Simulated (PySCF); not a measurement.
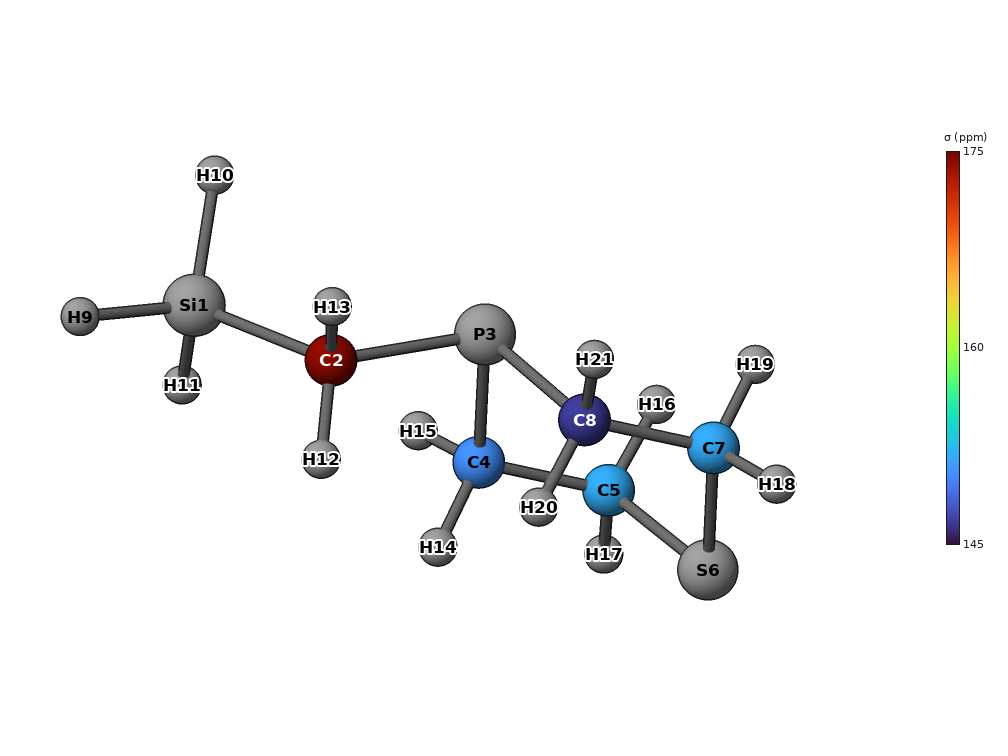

Atoms are coloured by their isotropic NMR shieldings (C only, the others grey). The geometry was computed by an optimisation with GFN2-xTB. No frequency run is at hand to confirm it as a minimum. Properties computed with GIAO PBE0/pcSseg-1 NMR shielding, non-relativistic, gas phase (PySCF 2.14.0).

> Which C atom is the most shielded (lowest chemical shift)?

C2 (174.1 ppm).

> Which C atom is the least shielded (highest chemical shift)?

C8 (146.8 ppm).

> How wide is the range of C shifts?

27.3 ppm.

List the isotropic NMR shieldings of the C atoms.

```json
{"atom": "C2", "σ (ppm)": "174.1"}
{"atom": "C4", "σ (ppm)": "150.6"}
{"atom": "C5", "σ (ppm)": "151.8"}
{"atom": "C7", "σ (ppm)": "151.7"}
{"atom": "C8", "σ (ppm)": "146.8"}
```

The geometry is semi-empirical. Around P, Si such bond lengths and angles can be off by a tenth of an ångström or more and by several degrees, and values that hang on the shape move with them.

The PBE0/pcSseg-1 NMR shielding run behind this (21 atoms in its input) took 2.1 min (wall time) on one thread (processor not recorded).
